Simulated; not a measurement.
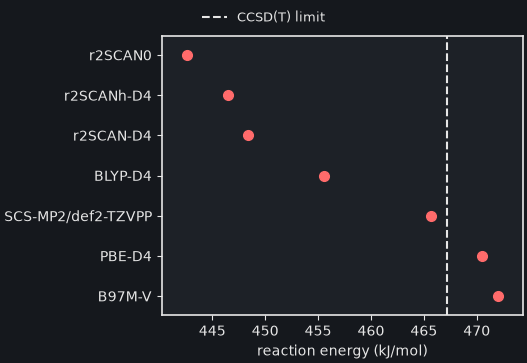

Electronic reaction energy of C₂H₃F₃ (CC(F)(F)F) → CHF₃ (FC(F)F) + CH₂ ([CH2]) [triplet] (SMILES in brackets) at several levels (functionals in def2-TZVPP unless a basis is named), isolated molecules at PBE0-D4 triple-zeta geometries, minima by their frequencies, no zero-point or thermal terms. The line is frozen-core CCSD(T) at the basis limit (MP2 extrapolated from triple and quadruple zeta, plus CCSD(T) less MP2 in a smaller set). No dispersion term is added to r2SCAN0. The distance of SCS-MP2/def2-TZVPP to the limit includes basis error. The limit lies 12.9 kJ/mol from CCSD(T)/def2-TZVPP, so the line itself is uncertain by a part of that.

Which level comes closest to the line (CCSD(T) limit), and which misses most?

Answer. Closest SCS-MP2/def2-TZVPP (465.7 kJ/mol), against 467.2 kJ/mol; farthest r2SCAN0 (442.6 kJ/mol).

Give the values.

Answer.
```tsv
level	kJ/mol	less CCSD(T) limit
r2SCAN0	442.6	−24.6
r2SCANh-D4	446.5	−20.7
r2SCAN-D4	448.4	−18.8
BLYP-D4	455.6	−11.6
SCS-MP2/def2-TZVPP	465.7	−1.5
PBE-D4	470.5	3.3
B97M-V	472.0	4.8
CCSD(T) limit	467.2	0.0
```

Known limits of this run: other spin states of the triplet species weren't compared here.
